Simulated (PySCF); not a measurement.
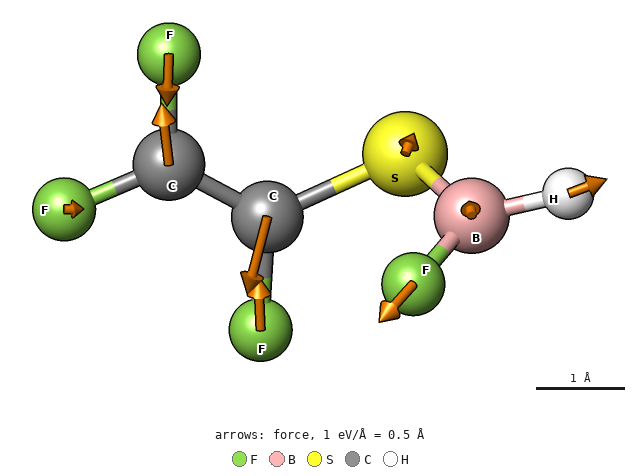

Starting geometry of C$_{2}$HBF$_{4}$S with the computed forces as orange arrows. The picture is a ball-and-stick view, seen at a tilt.

The start comes from GFN2-xTB. Its atoms were then displaced at random by about 0.01 Å.

Computed with PBE0-D3(BJ)/def2-SVP geometry optimisation, gas phase in PySCF. 

Q: What follows when this structure is relaxed?

A: It isn't relaxed: the largest force vector, on a C atom, is 1.94 eV/Å. The final displacements follow the starting forces only in part (cosine between the two patterns 0.62). The atom that moves furthest after the best rigid fit is the H atom (0.052 Å). Largest moves by element: H 0.052 Å, F 0.050 Å, C 0.023 Å, S 0.020 Å, B 0.013 Å. Some distances before and after: C–F 1.371 → 1.330 Å, B–H 1.171 → 1.205 Å, C–F 1.338 → 1.305 Å, B–F 1.289 → 1.315 Å. Among the angles between lasting bonds that change: C–C–F 127.1° → 123.8°, S–C–C 126.2° → 123.3°, S–B–H 121.2° → 118.4°. Over 9 geometry steps the energy falls by 2.69 kcal/mol.

The PBE0-D3(BJ)/def2-SVP geometry optimisation behind this (9 atoms in its input) needed 58 s (wall time) on one thread of Arm Neoverse V1, with a peak memory of 0.52 GiB. The host was shared with other jobs.
